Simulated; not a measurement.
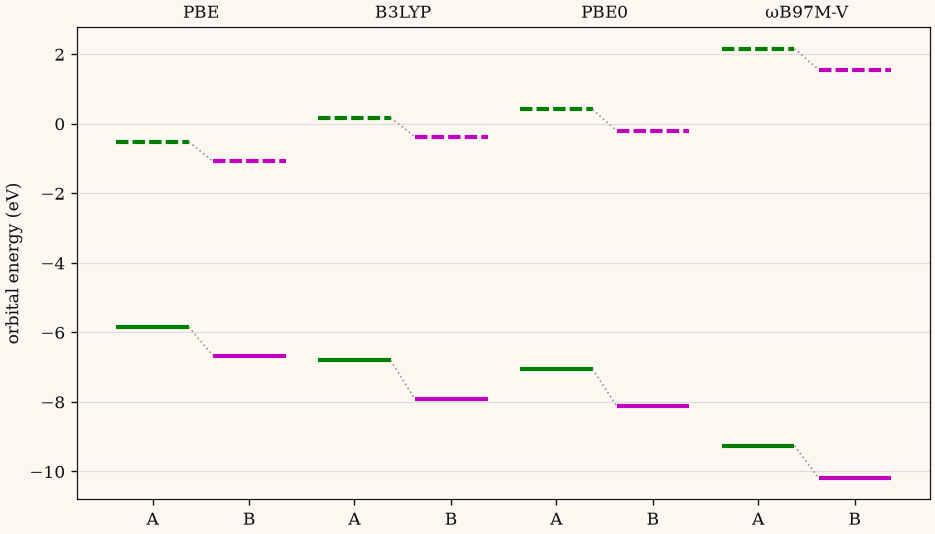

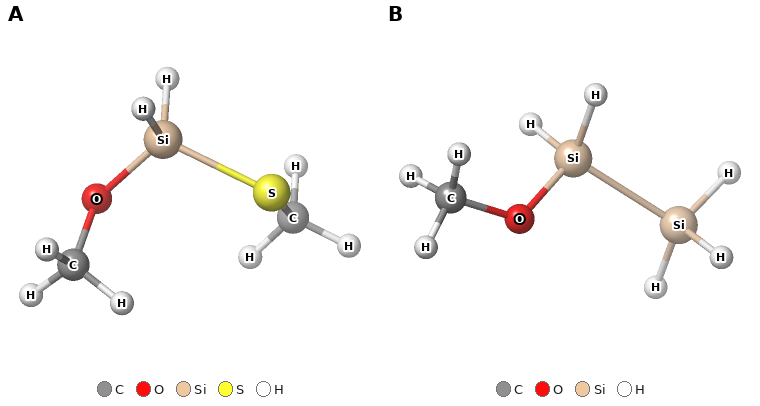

One change: A, C₂H₈OSSi (SMILES CO[SiH2]SC), becomes B, CH₈OSi₂ (SMILES CO[SiH2][SiH3]). CH₃S (bound through S) on Si is replaced by SiH₃. HOMO (solid) and LUMO (dashed) computed in def2-TZVPP at PBE0-D4/def2-TZVP geometries, both minima by their frequencies, gas phase. Empty levels above zero depend strongly on the basis.

**What does the change do to HOMO and LUMO?**

PBE: the HOMO falls by 0.83 eV, the LUMO falls by 0.56 eV, and the separation goes from 5.33 to 5.60 eV. B3LYP: the HOMO falls by 1.11 eV, the LUMO falls by 0.54 eV, and the separation goes from 6.98 to 7.55 eV. PBE0: the HOMO falls by 1.07 eV, the LUMO falls by 0.62 eV, and the separation goes from 7.47 to 7.92 eV. ωB97M-V: the HOMO falls by 0.93 eV, the LUMO falls by 0.61 eV, and the separation goes from 11.42 to 11.74 eV.

**Do the functionals agree on the effect?**

They agree on the direction for both levels; the HOMO shift lies between −1.11 and −0.83 eV and the LUMO shift between −0.62 and −0.54 eV, while the separations themselves differ by up to 6.1 eV between functionals.

Caveats: one conformer of each flexible molecule.
